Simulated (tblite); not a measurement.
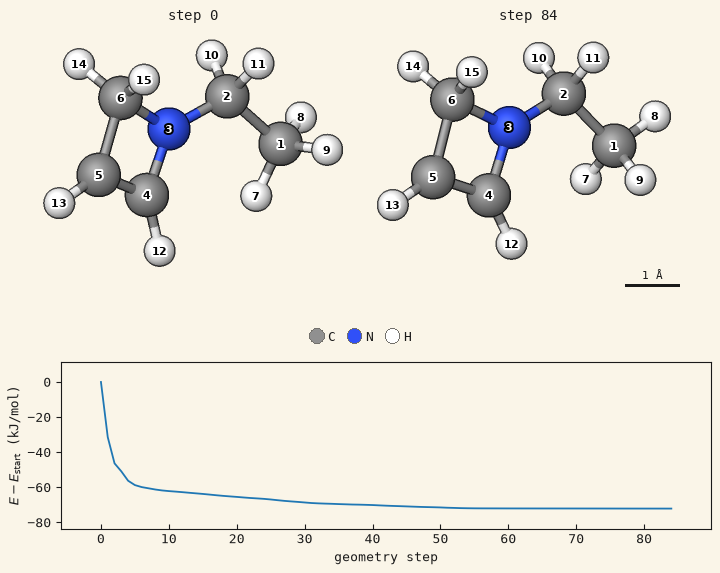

First and last geometry of a relaxation of C$_{5}$H$_{9}$N (charge +1, multiplicity 2), with the history of the run. Style: ball-and-stick. Shown from a free direction.

These are results of GFN2-xTB geometry optimisation, gas phase (tblite 0.8.0), not measurements. 

Question: What do the curves and the structures tell?

Answer: It converged. The atom that moves furthest after the best rigid fit is H9 (0.70 Å). Largest moves by element: H 0.70 Å, C 0.18 Å, N 0.17 Å. Near-neighbour distances that change, for instance: N3–C6 1.405 → 1.474 Å, C2–N3 1.347 → 1.406 Å, C4–C5 1.326 → 1.382 Å, C6–H15 1.140 → 1.091 Å. Bond angles that change, for instance: C5–C6–H15 105.6° → 116.0°, N3–C4–H12 138.9° → 128.9°, C5–C4–H12 127.8° → 136.7°. Among other motions, torsion angles change about C1–C2 by about 40°. Over 84 geometry steps the energy falls by 72.1 kJ/mol.

Timing: the GFN2-xTB geometry optimisation behind this (15 atoms in its input) took 0.38 s of wall time on one thread of Arm Neoverse V1, with a peak memory of 0.18 GiB. The host was shared with other jobs.
